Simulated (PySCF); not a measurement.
```xyz
18
charge 1, multiplicity 1
C     0.1365    1.1013    0.8438
N     0.4482   -0.2073    0.2647
C     1.5499   -0.3499   -0.4894
C     1.9854   -1.5561   -0.8831
N     1.4859   -2.6169   -0.3744
C     0.3723   -2.5451    0.2400
C    -0.2351   -1.3261    0.6881
C    -1.4541   -1.2939    1.5409
O    -1.9052   -0.0021    1.8235
H     0.0033    1.1049    1.8997
H    -0.7450    1.5742    0.3841
H     1.1444    1.6899    0.6883
H     2.0205    0.5908   -0.7828
H     2.8648   -1.7896   -1.5449
H     0.0112   -3.3653    0.7413
H    -2.1206   -1.9279    0.8129
H    -1.3202   -1.8292    2.4673
H    -2.8178   -0.0857    2.1086
```

Geometry: a frame of a GFN2-xTB molecular-dynamics simulation, not a minimum.

Work out the structure from the coordinates.

It has 18 atoms: 6 carbon, 9 hydrogen, 2 nitrogen and 1 oxygen (C₆H₉N₂O⁺). As SMILES it reads `C[n+]1ccncc1CO`. Independent rings (smallest set): 1 of 6 members, 1 of them aromatic. Among its groups: alcohol. Coordination, clear cases only: 1 C tetrahedral; 1 N trigonal planar; 3 C trigonal planar; 1 N bent; 1 O bent.

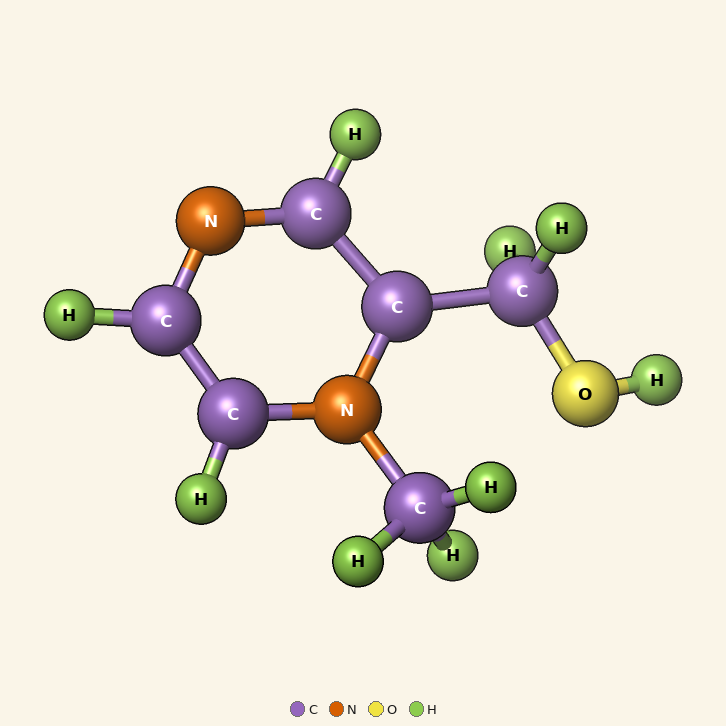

The PBE0/pcSseg-1 NMR shielding run behind this (18 atoms in its input) took 27 s of wall time on one thread of Arm Neoverse V1, with a peak memory of 0.93 GiB. The host was shared with other jobs, which can slow a run.
